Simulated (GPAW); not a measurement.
Run report: AlNH6, atomisation calculation

- system: AlNH6, SMILES [NH3+][AlH3-]
- method: HCTH407/plane waves, RKS, scalar-relativistic datasets (GPAW 26.7.0)

The geometry comes from this level: PBE0-D4/def2-TZVP.

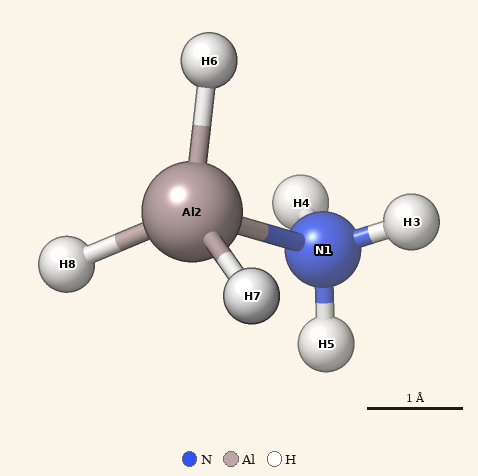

The structure as given in the input (ball-and-stick view, seen at a tilt; atoms are numbered from 1 in the order of the input). Sticks mark near contacts. Bond lengths as drawn: Al–H 1.60 Å, Al–N 2.06 Å and H–N 1.01 Å.

Summary:

```csv
quantity,value
outcome,converged
energy relative to the program's reference atoms,−32.6829 eV
atomisation energy,22.538 eV
HOMO,−6.40 eV
LUMO,−1.76 eV
dipole moment,5.41 D
hardware,"1 thread of AMD EPYC (Zen 3), 189 GiB of memory available, shared host"
wall time,9.3 min
peak memory,1.7 GiB
```

Notes:

Settings chosen away from the usual ones: solver set to davidson; smear set to marzari-vanderbilt; width set to 0.05. Further notes kept with the run: datasets made with stock radii, not tested.

The input (run.py):
```python
from ase import Atoms
from ase.io.zmatrix import parse_zmatrix
from gpaw import GPAW, PW, setup_paths
from gpaw.atom.configurations import parameters
from gpaw.atom.generator import Generator

# Geometry
atoms = parse_zmatrix("""
N
Al 1 2.060813
H 1 1.014895 2 111.01322
H 1 1.014812 3 107.88481 2 121.84691
H 1 1.01487 4 107.88666 3 -116.30458
H 2 1.603192 1 99.25593 4 -59.9966
H 2 1.603105 6 117.46523 1 105.57433
H 2 1.60321 7 117.46245 6 -148.85086
""")
atoms.set_cell([11.0, 11.0, 11.0])
atoms.center()
atoms.pbc = True

# Generate the setups first
for symbol in ['Al', 'H', 'N']:
    Generator(symbol, xcname='HCTH407', scalarrel=True, nofiles=True, txt=None).run(**parameters[symbol])
setup_paths.insert(0, '.')

# DFT calculator
gpaw_calc = GPAW(mode={'name': 'pw', 'ecut': 600},
                 xc='HCTH407',
                 occupations={'name': 'marzari-vanderbilt', 'width': 0.05},
                 eigensolver='davidson',
                 maxiter=80,
                 symmetry='off',
                 txt='run.txt')
atoms.calc = gpaw_calc

xcs = ['LDA_X+LDA_C_VWN', 'GGA_X_B88+GGA_C_P86', 'GGA_XC_B97_D', 'PBE', 'GGA_X_SOGGA11+GGA_C_SOGGA11']
e = atoms.get_potential_energy()
e_mol = {'HCTH407': e}
for xc in xcs:
    e_mol[xc] = e + gpaw_calc.get_xc_difference(xc)

# Atoms
e_atom = {}
for symbol in sorted(set(atoms.symbols)):
    atom = Atoms(symbol, cell=atoms.cell, pbc=atoms.pbc)
    atom.center()
    atom.calc = GPAW(mode={'name': 'pw', 'ecut': 600},
                     hund=True,
                     maxiter=150,
                     symmetry='off',
                     xc='HCTH407',
                     eigensolver='davidson',
                     txt=f'{symbol}_atom.txt')
    e = atom.get_potential_energy()
    e_atom[symbol] = {'HCTH407': e}
    for xc in xcs:
        e_atom[symbol][xc] = e + atom.calc.get_xc_difference(xc)

atomisation = {xc: sum(e_atom[x][xc] for x in atoms.symbols) - e_mol[xc] for xc in e_mol}
for xc, de in atomisation.items():
    print(f'{xc:32} {de:9.3f} eV')
```

Command:
```bash
python3 -u run.py | tee run.out
```

Output:
```
HCTH407                             22.538 eV
LDA_X+LDA_C_VWN                     25.867 eV
GGA_X_B88+GGA_C_P86                 23.959 eV
GGA_XC_B97_D                        23.174 eV
PBE                                 23.188 eV
GGA_X_SOGGA11+GGA_C_SOGGA11         22.993 eV
```

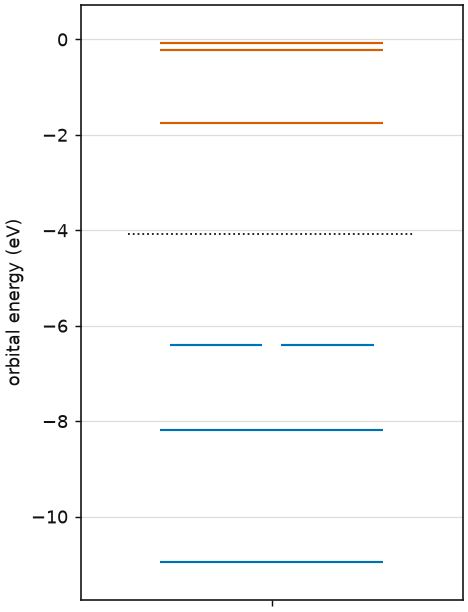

Orbital energies near the frontier; the dotted line parts filled from empty levels, and levels within 0.02 eV of each other stand side by side. Highest filled −6.40 eV, lowest empty −1.76 eV, 4.64 eV apart.
